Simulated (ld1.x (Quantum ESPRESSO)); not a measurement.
# A TM potential for Sr, from input to tests

Aim: build the potential from the settings below, then test how well it stands in for the atom: other configurations, scattering, ghost states and the plane-wave cutoff that it needs.

Method: ld1.x (Quantum ESPRESSO) 7.5, PBEsol, scalar-relativistic.

7 further runs of the same task are left out: 7 set aside as unsound or not needed.

### Step 1. The design

The settings as typed:

| Property | Result |
| --- | --- |
| element | strontium (Sr, Z = 38) |
| type | norm-conserving Troullier–Martins (Kleinman–Bylander form) |
| frozen core | [Kr] |
| valence charge | 2 |
| reference configuration | 4d0 5s2 5p0 |
| partial waves | 5s (bound): rc 4.00 bohr; 4d (bound, empty): rc 2.90 bohr; 4f channel at 0.1 Ry: rc 4.48 bohr; 5p (bound, empty): rc 3.90 bohr |
| local potential | the p channel |
| core correction | Bessel-smoothed model core inside 2.95 bohr |

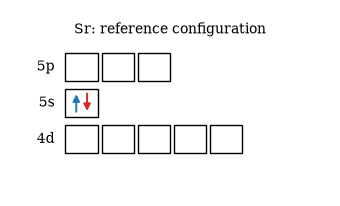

The outer shells as boxes. The arrows follow Hund's rule for the drawing; the calculation itself is spin-unpolarised.

An earlier all-electron run gives the scale for the radii.

All-electron outer shells of the reference configuration (PBEsol, scalar-relativistic, ld1.x):

```json
{"shell": "4s", "level (eV)": "-40.87", "outermost node (bohr)": "0.59", "outermost maximum (bohr)": "1.19"}
{"shell": "4p", "level (eV)": "-22.81", "outermost node (bohr)": "0.61", "outermost maximum (bohr)": "1.33"}
{"shell": "5s", "level (eV)": "-3.54", "outermost node (bohr)": "1.65", "outermost maximum (bohr)": "3.67"}
{"shell": "4d", "level (eV)": "-1.29", "outermost node (bohr)": "0.65", "outermost maximum (bohr)": "2.12"}
{"shell": "5p", "level (eV)": "-1.27", "outermost node (bohr)": "1.96", "outermost maximum (bohr)": "4.83"}
```

### Step 2. Generation

Sr.in reads:

```
 &input
   title='Sr', zed=38., rel=1, dft='PBESOL', iswitch=3,
   config='[Kr] 4d0 4f-2 5s2 5p0',
   nld=4, rlderiv=4.85, eminld=-2.0, emaxld=5.0, deld=0.02
 /
 &inputp
   pseudotype=2, tm=.true., lloc=1,
   nlcc=.true., new_core_ps=.true., rcore=2.95,
   file_pseudopw='Sr.UPF', file_wfcaegen='ae.wfc', file_wfcncgen='nc.wfc', file_beta='beta', file_chi='chi'
 /
4
5S  1  0   2.00   0.00  4.00  4.00  0.0
4D  3  2   0.00   0.00  2.90  2.90  0.0
4F  4  3  -2.00   0.10  4.48  4.48  0.0
5P  2  1   0.00   0.00  3.90  3.90  0.0
 &test
   configts(1)='4d0 5s2 5p0'
 /
```

Launch:

```
$ ld1.x < Sr.in > Sr.out
```

The output, Sr.out (without the banner and most projector matrices):

```text
     Program LD1 v.7.5
     --------------------------- All-electron run ----------------------------

     Sr
     scalar relativistic calculation

     atomic number is 38.00
     dft =PBESOL   lsd =0 sic =0 latt =0  beta=0.20 tr2=1.0E-14
     Exchange-correlation= PBESOL
                           (   1   4  10   8   0   0   0)
     mesh =1221 r(mesh) = 100.72700 a.u. xmin = -7.00 dx = 0.01250
     1 Ry =  13.60569312 eV, c = 137.03599908

     n l     nl                  e(Ry)          e(Ha)          e(eV)
     1 0     1S 1( 2.00)     -1170.5637      -585.2818    -15926.3302
     2 0     2S 1( 2.00)      -158.5098       -79.2549     -2156.6360
     2 1     2P 1( 6.00)      -140.8774       -70.4387     -1916.7345
     3 0     3S 1( 2.00)       -24.4965       -12.2482      -333.2913
     3 1     3P 1( 6.00)       -18.8081        -9.4041      -255.8975
     4 0     4S 1( 2.00)        -3.0042        -1.5021       -40.8743
     4 1     4P 1( 6.00)        -1.6763        -0.8381       -22.8068
     3 2     3D 1(10.00)        -9.4090        -4.7045      -128.0156
     4 2     4D 1( 0.00)        -0.0946        -0.0473        -1.2873
     5 0     5S 1( 2.00)        -0.2599        -0.1299        -3.5360
     5 1     5P 1( 0.00)        -0.0932        -0.0466        -1.2683

     final scf error:  1.2E-15 reached in  28 iterations

     Etot =   -6355.151999 Ry,   -3177.575999 Ha,  -86466.247847 eV

     Ekin =    6516.559760 Ry,    3258.279880 Ha,   88662.312306 eV
     Encl =  -15309.427259 Ry,   -7654.713629 Ha, -208295.369173 eV
     Eh   =    2643.667896 Ry,    1321.833948 Ha,   35968.934117 eV
     Exc  =    -205.952396 Ry,    -102.976198 Ha,   -2802.125097 eV

     normalization and overlap integrals

     s(1S/1S) =  1.000000  <r> =   0.0392  <r2> =    0.0021  r(max) =   0.0257
     s(2S/2S) =  1.000000  <r> =   0.1726  <r2> =    0.0351  r(max) =   0.1459
     s(2P/2P) =  1.000000  <r> =   0.1504  <r2> =    0.0277  r(max) =   0.1165
     s(3S/3S) =  1.000000  <r> =   0.4925  <r2> =    0.2784  r(max) =   0.4382
     s(3P/3P) =  1.000000  <r> =   0.4988  <r2> =    0.2905  r(max) =   0.4328
     s(4S/4S) =  1.000000  <r> =   1.3568  <r2> =    2.0936  r(max) =   1.1911
     s(4P/4P) =  1.000000  <r> =   1.5677  <r2> =    2.8362  r(max) =   1.3330
     s(3D/3D) =  1.000000  <r> =   0.4984  <r2> =    0.3030  r(max) =   0.3772
     s(4D/4D) =  1.000000  <r> =   3.5091  <r2> =   15.9991  r(max) =   2.1168
     s(5S/5S) =  1.000000  <r> =   4.3154  <r2> =   21.2091  r(max) =   3.6690
     s(5P/5P) =  1.000000  <r> =   5.8619  <r2> =   39.6370  r(max) =   4.8303

     ------------------------ End of All-electron run ------------------------

     --------------------- Generating NC pseudopotential ---------------------

      Generating local pot.: lloc=1, matching radius rcloc =   3.9000

      Computing core charge for nlcc:

       r > 2.97 : true rho core
      Core charge pseudized with two Bessel functions
      Integrated core pseudo-charge :   4.52

      Wfc   5S  rcut= 4.004  Using Troullier-Martins method

      Wfc   4D  rcut= 2.893  Using Troullier-Martins method

      Wfc   4F  rcut= 4.426  Using Troullier-Martins method

     ------------------- End of pseudopotential generation -------------------

     [... the all-electron block is printed once more ...]


     Computing logarithmic derivative in   4.86070
     Computing logarithmic derivative in   4.86070
     Computing the partial wave expansion
     R is outside the sphere for l=    0 j= 0.00
       no projector for channel:   1
     R is outside the sphere for l=    2 j= 0.00
     R is outside the sphere for l=    3 j= 0.00

     ---------------------- Testing the pseudopotential ----------------------

     Sr
     scalar relativistic calculation

     atomic number is 38.00   valence charge is  2.00
     dft =PBESOL   lsd =0 sic =0 latt =0  beta=0.20 tr2=1.0E-14
     mesh =1221 r(mesh) = 100.72700 xmin = -7.00 dx = 0.01250

     n l     nl             e AE (Ry)        e PS (Ry)    De AE-PS (Ry)
     3 2     4D   1( 0.00)       -0.09461       -0.09461       -0.00000
     1 0     5S   1( 2.00)       -0.25989       -0.25989        0.00000
     2 1     5P   1( 0.00)       -0.09321       -0.09322        0.00000

     eps = 8.8E-15  iter =  3

     Etot =   -6355.151999 Ry,   -3177.575999 Ha,  -86466.247847 eV
     Etotps =    -4.499367 Ry,      -2.249684 Ha,     -61.217010 eV

     Ekin =       0.279000 Ry,       0.139500 Ha,       3.795991 eV
     Encl =      -1.628902 Ry,      -0.814451 Ha,     -22.162335 eV
     Ehrt =       0.834452 Ry,       0.417226 Ha,      11.353293 eV
     Ecxc =      -3.869975 Ry,      -1.934988 Ha,     -52.653694 eV
     (Ecc =      -3.259463 Ry,      -1.629731 Ha,     -44.347247 eV)
     Epseu=      -0.113942 Ry,      -0.056971 Ha,      -1.550265 eV

     ---------------------- End of pseudopotential test ----------------------
```

Run time: 1.9 s. Hardware: 1 thread, shared host. This counts the later configuration tests of the new file too.

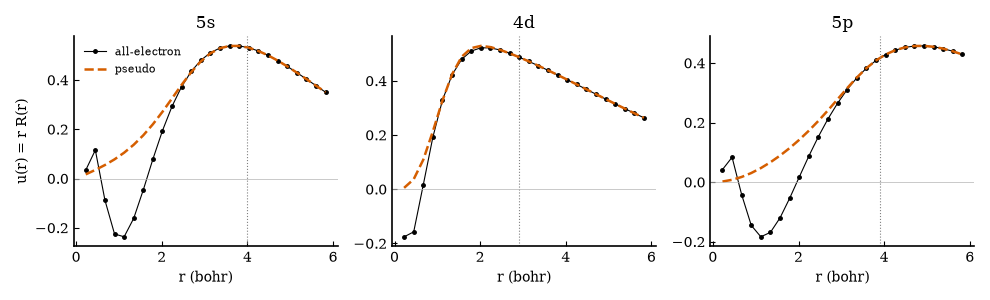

All-electron and pseudo partial waves (5s, 4d, 5p), with the matching radii dotted. The curves join 26 sampled radii, too few to resolve the innermost nodes.

### Step 3. Testing the new file in other configurations

Sr.test.in reads:

```
 &input
   title='Sr', zed=38., rel=1, dft='PBESOL', iswitch=2,
   config='[Kr] 4d0 4f-2 5s2 5p0'
 /
 &test
   file_pseudo='Sr.UPF', nconf=8,
   configts(1)='4d0 5s2 5p0',
   configts(2)='4d0 5s1 5p0',
   configts(3)='4d0 5s1.5 5p0',
   configts(4)='4d0 5s1 5p1',
   configts(5)='4d1 5s1 5p0',
   configts(6)='4d0 5s0 5p2',
   configts(7)='4d0.5 5s1.5 5p0',
   configts(8)='4d1 5s0 5p0'
 /
```

Launch:

```
$ ld1.x < Sr.test.in > Sr.test.out
```

Sr.test.out, the pseudopotential blocks:

```text
     ---------------------- Testing the pseudopotential ----------------------

     Sr
     scalar relativistic calculation

     atomic number is 38.00   valence charge is  2.00
     dft =PBESOL   lsd =0 sic =0 latt =0  beta=0.20 tr2=1.0E-14
     mesh =1221 r(mesh) = 100.72700 xmin = -7.00 dx = 0.01250

     n l     nl             e AE (Ry)        e PS (Ry)    De AE-PS (Ry)
     3 2     4D   1( 0.00)       -0.09461       -0.09461       -0.00000
     1 0     5S   1( 2.00)       -0.25989       -0.25989        0.00000
     2 1     5P   1( 0.00)       -0.09321       -0.09322        0.00000

     eps = 8.0E-16  iter =  4

     Etot =   -6355.151999 Ry,   -3177.575999 Ha,  -86466.247847 eV
     Etotps =    -4.499367 Ry,      -2.249684 Ha,     -61.217011 eV

     Ekin =       0.279000 Ry,       0.139500 Ha,       3.795992 eV
     Encl =      -1.628902 Ry,      -0.814451 Ha,     -22.162337 eV
     Ehrt =       0.834452 Ry,       0.417226 Ha,      11.353294 eV
     Ecxc =      -3.869975 Ry,      -1.934988 Ha,     -52.653694 eV
     (Ecc =      -3.259463 Ry,      -1.629731 Ha,     -44.347247 eV)
     Epseu=      -0.113942 Ry,      -0.056971 Ha,      -1.550266 eV

     ---------------------- End of pseudopotential test ----------------------

     ---------------------- Testing the pseudopotential ----------------------

     Sr
     scalar relativistic calculation

     atomic number is 38.00   valence charge is  2.00
     dft =PBESOL   lsd =0 sic =0 latt =0  beta=0.20 tr2=1.0E-14
     mesh =1221 r(mesh) = 100.72700 xmin = -7.00 dx = 0.01250

     n l     nl             e AE (Ry)        e PS (Ry)    De AE-PS (Ry)
     3 2     4D   1( 0.00)       -0.49912       -0.49637       -0.00275
     1 0     5S   1( 1.00)       -0.61304       -0.61262       -0.00042
     2 1     5P   1( 0.00)       -0.39695       -0.39542       -0.00153

     eps = 8.6E-15  iter =  7

     Etot =   -6354.718679 Ry,   -3177.359339 Ha,  -86460.352225 eV
     Etotps =    -4.066519 Ry,      -2.033259 Ha,     -55.327804 eV
     dEtot_ae =       0.433320 Ry
     dEtot_ps =       0.432849 Ry,   Delta E=       0.000471 Ry

     Ekin =       0.167480 Ry,       0.083740 Ha,       2.278678 eV
     Encl =      -0.822301 Ry,      -0.411150 Ha,     -11.187974 eV
     Ehrt =       0.233340 Ry,       0.116670 Ha,       3.174758 eV
     Ecxc =      -3.585599 Ry,      -1.792800 Ha,     -48.784562 eV
     (Ecc =      -3.259463 Ry,      -1.629731 Ha,     -44.347247 eV)
     Epseu=      -0.059439 Ry,      -0.029719 Ha,      -0.808703 eV

     ---------------------- End of pseudopotential test ----------------------

     ---------------------- Testing the pseudopotential ----------------------

     Sr
     scalar relativistic calculation

     atomic number is 38.00   valence charge is  2.00
     dft =PBESOL   lsd =0 sic =0 latt =0  beta=0.20 tr2=1.0E-14
     mesh =1221 r(mesh) = 100.72700 xmin = -7.00 dx = 0.01250

     n l     nl             e AE (Ry)        e PS (Ry)    De AE-PS (Ry)
     3 2     4D   1( 0.00)       -0.28677       -0.28537       -0.00139
     1 0     5S   1( 1.50)       -0.43179       -0.43116       -0.00063
     2 1     5P   1( 0.00)       -0.23991       -0.23919       -0.00071

     eps = 8.0E-15  iter =  7

     Etot =   -6354.979599 Ry,   -3177.489799 Ha,  -86463.902224 eV
     Etotps =    -4.327116 Ry,      -2.163558 Ha,     -58.873408 eV
     dEtot_ae =       0.172400 Ry
     dEtot_ps =       0.172252 Ry,   Delta E=       0.000148 Ry

     Ekin =       0.232194 Ry,       0.116097 Ha,       3.159154 eV
     Encl =      -1.234503 Ry,      -0.617252 Ha,     -16.796274 eV
     Ehrt =       0.496787 Ry,       0.248393 Ha,       6.759131 eV
     Ecxc =      -3.731936 Ry,      -1.865968 Ha,     -50.775572 eV
     (Ecc =      -3.259463 Ry,      -1.629731 Ha,     -44.347247 eV)
     Epseu=      -0.089657 Ry,      -0.044829 Ha,      -1.219847 eV

     ---------------------- End of pseudopotential test ----------------------

     ---------------------- Testing the pseudopotential ----------------------

     Sr
     scalar relativistic calculation

     atomic number is 38.00   valence charge is  2.00
     dft =PBESOL   lsd =0 sic =0 latt =0  beta=0.20 tr2=1.0E-14
     mesh =1221 r(mesh) = 100.72700 xmin = -7.00 dx = 0.01250

     n l     nl             e AE (Ry)        e PS (Ry)    De AE-PS (Ry)
     3 2     4D   1( 0.00)       -0.15974       -0.16186        0.00212
     1 0     5S   1( 1.00)       -0.30729       -0.30792        0.00063
     2 1     5P   1( 1.00)       -0.13380       -0.13322       -0.00058

     eps = 2.8E-15  iter =  9

     Etot =   -6354.981917 Ry,   -3177.490958 Ha,  -86463.933763 eV
     Etotps =    -4.328769 Ry,      -2.164385 Ha,     -58.895908 eV
     dEtot_ae =       0.170082 Ry
     dEtot_ps =       0.170598 Ry,   Delta E=      -0.000516 Ry

     Ekin =       0.318894 Ry,       0.159447 Ha,       4.338777 eV
     Encl =      -1.541502 Ry,      -0.770751 Ha,     -20.973205 eV
     Ehrt =       0.731845 Ry,       0.365922 Ha,       9.957257 eV
     Ecxc =      -3.783023 Ry,      -1.891512 Ha,     -51.470656 eV
     (Ecc =      -3.259463 Ry,      -1.629731 Ha,     -44.347247 eV)
     Epseu=      -0.054983 Ry,      -0.027491 Ha,      -0.748080 eV

     ---------------------- End of pseudopotential test ----------------------

     ---------------------- Testing the pseudopotential ----------------------

     Sr
     scalar relativistic calculation

     atomic number is 38.00   valence charge is  2.00
     dft =PBESOL   lsd =0 sic =0 latt =0  beta=0.20 tr2=1.0E-14
     mesh =1221 r(mesh) = 100.72700 xmin = -7.00 dx = 0.01250

     n l     nl             e AE (Ry)        e PS (Ry)    De AE-PS (Ry)
     3 2     4D   1( 1.00)       -0.06650       -0.06476       -0.00174
     1 0     5S   1( 1.00)       -0.24207       -0.24392        0.00185
     2 1     5P   1( 0.00)       -0.08849       -0.09101        0.00251

     eps = 4.8E-15  iter = 15

     Etot =   -6354.980584 Ry,   -3177.490292 Ha,  -86463.915635 eV
     Etotps =    -4.325822 Ry,      -2.162911 Ha,     -58.855809 eV
     dEtot_ae =       0.171414 Ry
     dEtot_ps =       0.173545 Ry,   Delta E=      -0.002131 Ry

     Ekin =       1.235310 Ry,       0.617655 Ha,      16.807255 eV
     Encl =      -1.487971 Ry,      -0.743986 Ha,     -20.244877 eV
     Ehrt =       0.849827 Ry,       0.424913 Ha,      11.562484 eV
     Ecxc =      -3.968130 Ry,      -1.984065 Ha,     -53.989156 eV
     (Ecc =      -3.259463 Ry,      -1.629731 Ha,     -44.347247 eV)
     Epseu=      -0.954859 Ry,      -0.477429 Ha,     -12.991515 eV

     ---------------------- End of pseudopotential test ----------------------

     ---------------------- Testing the pseudopotential ----------------------

     Sr
     scalar relativistic calculation

     atomic number is 38.00   valence charge is  2.00
     dft =PBESOL   lsd =0 sic =0 latt =0  beta=0.20 tr2=1.0E-14
     mesh =1221 r(mesh) = 100.72700 xmin = -7.00 dx = 0.01250

     n l     nl             e AE (Ry)        e PS (Ry)    De AE-PS (Ry)
     3 2     4D   1( 0.00)       -0.21919       -0.22695        0.00776  !
     1 0     5S   1( 0.00)       -0.34642       -0.35004        0.00361
     2 1     5P   1( 2.00)       -0.16584       -0.16552       -0.00031

     eps = 6.5E-15  iter =  8

     Etot =   -6354.804952 Ry,   -3177.402476 Ha,  -86461.526038 eV
     Etotps =    -4.149386 Ry,      -2.074693 Ha,     -56.455271 eV
     dEtot_ae =       0.347047 Ry
     dEtot_ps =       0.349981 Ry,   Delta E=      -0.002935 Ry

     Ekin =       0.382141 Ry,       0.191071 Ha,       5.199295 eV
     Encl =      -1.485247 Ry,      -0.742623 Ha,     -20.207811 eV
     Ehrt =       0.661257 Ry,       0.330628 Ha,       8.996853 eV
     Ecxc =      -3.707537 Ry,      -1.853768 Ha,     -50.443608 eV
     (Ecc =      -3.259463 Ry,      -1.629731 Ha,     -44.347247 eV)

     ---------------------- End of pseudopotential test ----------------------

     ---------------------- Testing the pseudopotential ----------------------

     Sr
     scalar relativistic calculation

     atomic number is 38.00   valence charge is  2.00
     dft =PBESOL   lsd =0 sic =0 latt =0  beta=0.20 tr2=1.0E-14
     mesh =1221 r(mesh) = 100.72700 xmin = -7.00 dx = 0.01250

     n l     nl             e AE (Ry)        e PS (Ry)    De AE-PS (Ry)
     3 2     4D   1( 0.50)       -0.07614       -0.07461       -0.00153
     1 0     5S   1( 1.50)       -0.24823       -0.24882        0.00060
     2 1     5P   1( 0.00)       -0.08884       -0.08990        0.00106

     eps = 7.3E-15  iter =  9

     Etot =   -6355.067555 Ry,   -3177.533778 Ha,  -86465.098933 eV
     Etotps =    -4.414306 Ry,      -2.207153 Ha,     -60.059699 eV
     dEtot_ae =       0.084444 Ry
     dEtot_ps =       0.085061 Ry,   Delta E=      -0.000617 Ry

     Ekin =       0.804726 Ry,       0.402363 Ha,      10.948854 eV
     Encl =      -1.558328 Ry,      -0.779164 Ha,     -21.202128 eV
     Ehrt =       0.846903 Ry,       0.423452 Ha,      11.522707 eV
     Ecxc =      -3.926492 Ry,      -1.963246 Ha,     -53.422641 eV
     (Ecc =      -3.259463 Ry,      -1.629731 Ha,     -44.347247 eV)
     Epseu=      -0.581116 Ry,      -0.290558 Ha,      -7.906490 eV

     ---------------------- End of pseudopotential test ----------------------

     ---------------------- Testing the pseudopotential ----------------------

     Sr
     scalar relativistic calculation

     atomic number is 38.00   valence charge is  2.00
     dft =PBESOL   lsd =0 sic =0 latt =0  beta=0.20 tr2=1.0E-14
     mesh =1221 r(mesh) = 100.72700 xmin = -7.00 dx = 0.01250

     n l     nl             e AE (Ry)        e PS (Ry)    De AE-PS (Ry)
     3 2     4D   1( 1.00)       -0.40395       -0.39951       -0.00444
     1 0     5S   1( 0.00)       -0.54361       -0.54555        0.00193
     2 1     5P   1( 0.00)       -0.34352       -0.34704        0.00352

     eps = 1.7E-15  iter =  9

     Etot =   -6354.591176 Ry,   -3177.295588 Ha,  -86458.617461 eV
     Etotps =    -3.934755 Ry,      -1.967377 Ha,     -53.535066 eV
     dEtot_ae =       0.560823 Ry
     dEtot_ps =       0.564613 Ry,   Delta E=      -0.003790 Ry

     Ekin =       1.533788 Ry,       0.766894 Ha,      20.868253 eV
     Encl =      -0.673680 Ry,      -0.336840 Ha,      -9.165879 eV
     Ehrt =       0.299607 Ry,       0.149803 Ha,       4.076358 eV
     Ecxc =      -3.789657 Ry,      -1.894829 Ha,     -51.560916 eV
     (Ecc =      -3.259463 Ry,      -1.629731 Ha,     -44.347247 eV)
     Epseu=      -1.304813 Ry,      -0.652406 Ha,     -17.752882 eV

     ---------------------- End of pseudopotential test ----------------------
```

The tests as a table, with energies relative to 4d0 5s2 5p0.

| valence configuration | charge | ΔE all-electron (eV) | error AE − PS (meV) |
| --- | --- | --- | --- |
| 4d0 5s1 5p0 | +1 | 5.896 | +6.4 |
| 4d0 5s1.5 5p0 | +0.5 | 2.346 | +2.0 |
| 4d0 5s1 5p1 | 0 | 2.314 | -7.0 |
| 4d1 5s1 5p0 | 0 | 2.332 | -29 |
| 4d0 5s0 5p2 | 0 | 4.722 | -40 |
| 4d0.5 5s1.5 5p0 | 0 | 1.149 | -8.4 |
| 4d1 5s0 5p0 | +1 | 7.630 | -52 |

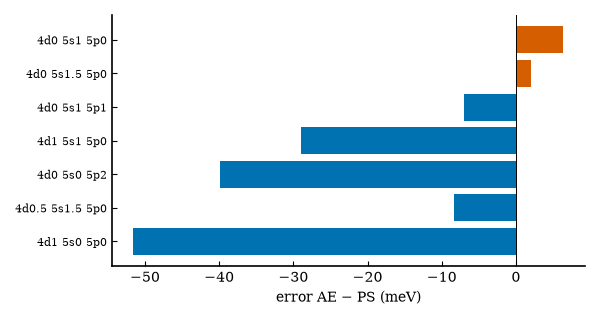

Error of the potential in each test configuration.

### Step 4. Does it scatter like the atom?

Taken from the files of the generation run. The phase is arctan(r·u′/u) with u = r·R, unwrapped, with energies in Ry. A pole is an energy at which the radial function vanishes at the test radius. The pseudo phase is shifted by a multiple of π to meet the all-electron one at the reference energy. Levels narrower than the energy grid can be missing from the poles. Where the grid stepped over a known ghost or core level, its pole and its step of π were put in at the level's energy. The last column is the largest difference on the grid between −1 and +1 Ry.

| channel | radius (bohr) | reference (Ry) | poles AE | poles PS | window around the reference with phases within 0.05 rad (Ry) | largest difference near zero (rad) |
| --- | --- | --- | --- | --- | --- | --- |
| s | 4.86 | -0.26 | 0.11, 2.38 | 0.07, 0.81, 3.31 | below 0.2 | 2.704 |
| p | 4.86 | -0.09 | -1.68, 0.55, 2.96 | 0.51, 2.19, 4.73 | -1.7 to 0.8 | 0.058 |
| d | 4.86 | -0.09 | 0.03, 1.51, 4.10 | 0.04, 1.97 | below 0.3 | 0.801 |
| f | 4.86 | 0.10 | 1.18, 2.88 | 1.24, 3.83 | below 1.4 | 0.023 |

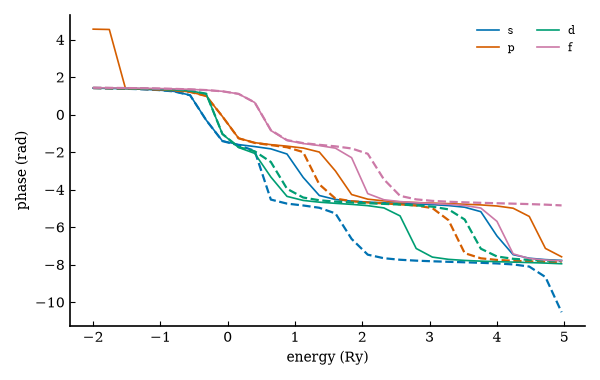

Phases by channel: all-electron solid, pseudo dashed.

### Step 5. Plane-wave convergence, by spherical Bessel functions

A separate test, outside the generator: the pseudo-atom's Hamiltonian at the reference potential is diagonalised in spherical Bessel functions j_l(qr) that vanish at 20 bohr, with q² up to the cutoff.

All-electron valence levels (Ry): 5s -0.2599, 4d -0.0946, 5p -0.0932. The lowest levels of each channel (Ry) by cutoff; the last column sums, over occupied levels, occupation times the distance from the level at 400 Ry. A positive value at high cutoff is not a bound level.

```csv
cutoff (Ry),s #1,d #1,f #1,p #1,Σ f·Δε (mRy)
6,-0.2592,-0.0018,0.0926,-0.0931,1.4
8,-0.2598,-0.0391,0.0926,-0.0931,0.2
10,-0.2598,-0.0651,0.0926,-0.0931,0.1
12,-0.2599,-0.0820,0.0926,-0.0932,0.1
400,-0.2599,-0.0946,0.0926,-0.0932,0.0
```

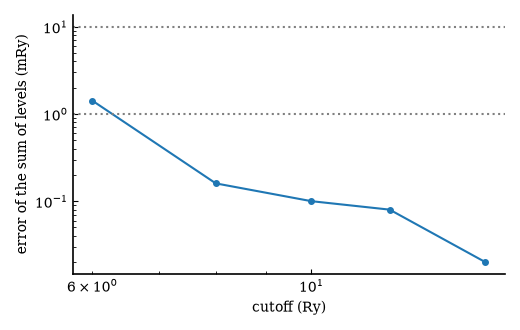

Occupation-weighted error of the valence levels against the cutoff; the dotted lines mark 10 and 1 mRy.

The sum stays within 10 mRy from 6 Ry or less and within 1 mRy from 8 Ry. The sum leaves out empty levels, which can need more. Ghost test: no level below the all-electron spectrum of its channel (s, d, f, p tested).

### Step 6. Summary of results

```
                                                quantity                     value
               cutoffs for 10 and 1 mRy, occupied levels     6 Ry or less and 8 Ry
                                            bound ghosts                none found
                            largest test error (AE − PS)  -52 meV, for 4d1 5s0 5p0
largest phase difference near zero energy, channels read                 2.704 rad
```

**Reading.** The worst unpolarised test, 4d1 5s0 5p0, is off by 52 meV on 7.6 eV; by total energies transferability rates as fair. It counts as soft on the atom at that tolerance, with 6 Ry or less needed at the looser tolerance. That counts occupied waves only; other projectors can need more. It is free of bound ghosts as far as tested. Of the channels read, s scatters worst near zero energy, by up to 2.70 rad. The pseudo curves have a pole with no partner nearby in the atom's: s at 0.81 Ry. At positive energy that is a spurious or a displaced resonance. All of this concerns the isolated atom, not yet a solid.
